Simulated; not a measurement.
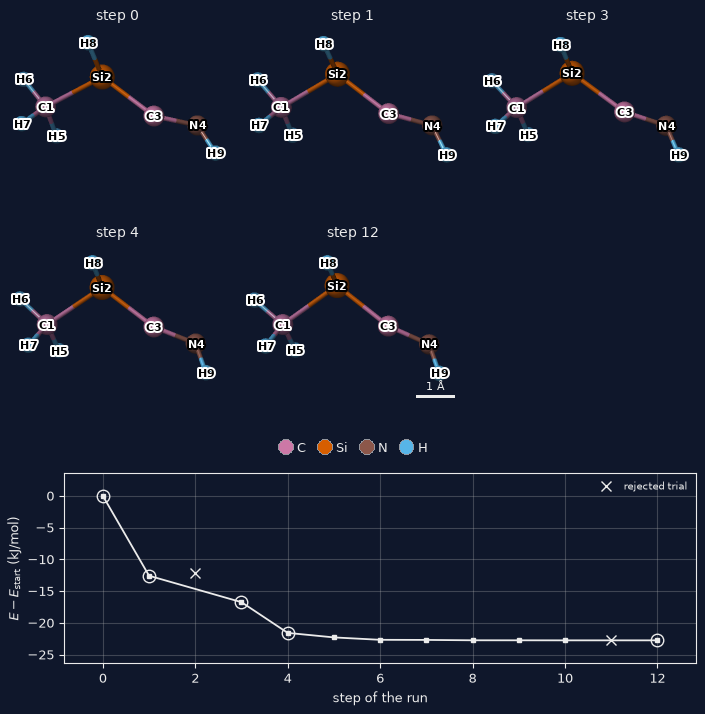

Frames of a relaxation of C2H5NSi, marked on the history of the run. A ball-and-stick model, seen from a free direction.

Level of theory: RKS PBE0-D4/def2-TZVP.

Input file:
```yaml
crystal:
  periodic: [false, false, false]
  atoms:
    - {symbol: C, position_ang: [-1.285410, 0.741300, -0.587510]}
    - {symbol: Si, position_ang: [0.192640, -0.438550, -0.661250]}
    - {symbol: C, position_ang: [1.202590, -0.588610, 0.792130]}
    - {symbol: N, position_ang: [1.531800, -1.356900, 1.701550]}
    - {symbol: H, position_ang: [-1.756910, 0.724530, 0.390010]}
    - {symbol: H, position_ang: [-2.035970, 0.468910, -1.324550]}
    - {symbol: H, position_ang: [-0.978260, 1.764220, -0.793640]}
    - {symbol: H, position_ang: [0.929660, -0.291710, -1.911430]}
    - {symbol: H, position_ang: [2.199850, -1.023190, 2.394690]}
basis:
  gaussian: {orbitals: def2-TZVP}
hamiltonian: {xc: pbe0, dispersion: d4}
relax: {f_tol: 0.005, max_steps: 200}
```

Run as
```bash
dft run in.yaml --threads 2 --pin off --events-out ev --progress --plain --max-ram 4352MiB
```

Q: Describe the path.

A: The energy falls by 22.7 kJ/mol in 10 accepted moves (12 points after the start). Largest force component: 1.3 eV/Å at the start, 0.0021 eV/Å at the end. The line search rejected the trial steps at points 2, 11 of the run, counted from 0. The atom that moves furthest after the best rigid fit is H9 (0.34 Å). By element the largest moves are H 0.34 Å, Si 0.30 Å, C 0.28 Å, N 0.11 Å. Among the contacts that change: Si2–H8 1.459 → 1.492 Å, C3–N4 1.235 → 1.205 Å, Si2–C3 1.776 → 1.788 Å, C1–H5 1.085 → 1.092 Å. Bond angles that change, for instance: Si2–C3–N4 143.8° → 160.0°, C3–Si2–H8 115.0° → 101.8°, C1–Si2–C3 117.7° → 108.5°. From step 0 to 1: H9 moves most (0.12 Å), energy −12.6 kJ/mol. From step 1 to 3: H9 moves most (0.10 Å), energy −4.16 kJ/mol. From step 3 to 4: H atoms move most (0.10 Å), energy −4.84 kJ/mol. From step 4 to 12: H7 moves most (0.07 Å), energy −1.17 kJ/mol.

```csv
step,"E − E(0), kJ/mol","largest force component, eV/Å",note
0,0.00,1.3188,
1,-12.58,1.2000,
2,-12.18,1.2982,rejected
3,-16.74,2.0563,
4,-21.58,0.5272,
5,-22.29,0.3283,
6,-22.67,0.0537,
7,-22.68,0.0747,
8,-22.74,0.0431,
9,-22.74,0.0445,
10,-22.75,0.0122,
11,-22.75,0.0050,rejected
12,-22.75,0.0021,
```

Timing: the PBE0-D4/def2-TZVP relaxation behind this (9 atoms in its input) took 39 s of wall time on 2 threads of Arm Neoverse V2. The host was shared with other jobs. The program was a development build.
